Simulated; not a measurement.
**K2GeP2: one candidate structure**

Where does K2GeP2 go from the start given, Tb2InGe2 type (P4/mbm, No. 127)?

Program: an electronic-structure code. Level of theory: DFT PBE, scalar-relativistic, plane waves, PAW. These are calculated values, not measurements.

### Step 1. Starting point

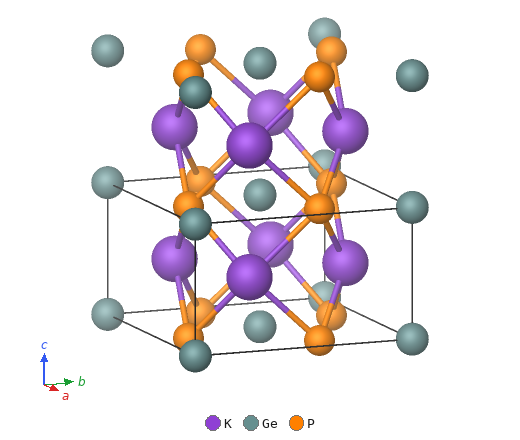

Start, viewed slightly off an axis; potassium purple, germanium teal, phosphorus orange. 1×1×2 cells are drawn. Atoms on the faces are drawn again on the opposite ones.

Coordinates:

```cif
data_structure
_symmetry_space_group_name_H-M 'P4/mbm'
_symmetry_Int_Tables_number 127
_cell_length_a 7.5531
_cell_length_b 7.5531
_cell_length_c 4.3336
_cell_angle_alpha 90.000
_cell_angle_beta 90.000
_cell_angle_gamma 90.000
_cell_volume 247.23
loop_
_atom_site_label
_atom_site_type_symbol
_atom_site_symmetry_multiplicity
_atom_site_Wyckoff_symbol
_atom_site_fract_x
_atom_site_fract_y
_atom_site_fract_z
_atom_site_occupancy
K1 K 4 h 0.17836 0.67836 0.50000 1
Ge1 Ge 2 a 0.00000 0.00000 0.00000 1
P1 P 4 g 0.37868 0.87868 0.00000 1
```

### Step 2. Probe: one point at the start

input.yaml reads:

```yaml
crystal:
  lattice:
    - [7.5530580288, 0.0, 0.0]
    - [0.0, 7.5530580288, 0.0]
    - [0.0, 0.0, 4.3336186359]
  atoms:
    - { symbol: K, position: [0.17836, 0.67836, 0.5] }
    - { symbol: K, position: [0.32164, 0.17836, 0.5] }
    - { symbol: K, position: [0.82164, 0.32164, 0.5] }
    - { symbol: K, position: [0.67836, 0.82164, 0.5] }
    - { symbol: Ge, position: [0.0, 0.0, 0.0] }
    - { symbol: Ge, position: [0.5, 0.5, 0.0] }
    - { symbol: P, position: [0.37868, 0.87868, 0.0] }
    - { symbol: P, position: [0.12132, 0.37868, 0.0] }
    - { symbol: P, position: [0.62132, 0.12132, 0.0] }
    - { symbol: P, position: [0.87868, 0.62132, 0.0] }
basis:
  ecutwfc: 420
kpoints:
  mp_grid: { grid: [4, 4, 4] }
hamiltonian:
  xc: pbe
scf:
  occupations: { method: gaussian, width: 0.1 }
  lower_state_search: "off"
output:
  forces: true
  stress: true
  eigenvalues: true
```

Started as:

```
$ dft run input.yaml --threads 1 --pin off --max-ram 2560MiB --backend cpu --events-out ev --progress --plain --runs-dir out
```

The log of the run (excerpt; [...] marks lines left out):

```text
[...]
SCF converged after 7 iterations
Free energy (F): -17762.877921 eV
[...]
E sigma→0 (E₀):  -17762.857857 eV
Entropy (-TS):   -0.040129 eV (-4.013 meV/atom)
Fermi energy:    5.872203 eV
[...]
--- Forces (eV/Å), atoms counted from 1 ---
  atom   1  K     -0.05517186    -0.05517186     0.00000000
  atom   2  K      0.05517186    -0.05517186     0.00000000
  atom   3  K      0.05517186     0.05517186     0.00000000
  atom   4  K     -0.05517186     0.05517186     0.00000000
  atom   5  Ge     0.00000000     0.00000000     0.00000000
  atom   6  Ge     0.00000000     0.00000000     0.00000000
  atom   7  P      1.17483099     1.17483099     0.00000000
  atom   8  P     -1.17483099     1.17483099     0.00000000
[...]
--- Stress (GPa, compression-positive) ---
       -2.920028       0.000000       0.000000
        0.000000      -2.920028       0.000000
        0.000000       0.000000       8.221654
  P = ⅓ Tr σ = 0.7939 GPa (7.939 kbar)
--- Band table (eV; the first three rows and the last of 18) ---
[...]
```

Wall time 17 s (1 thread of Arm Neoverse V1, shared host); peak memory 0.53 GiB.

The probe gives pressure 0.8 GPa, largest force 1.66 eV/Å, gap on this mesh none (metal). Stress or forces are large, so a loose relaxation on a coarse mesh comes first.

[end of part 1 of 4]
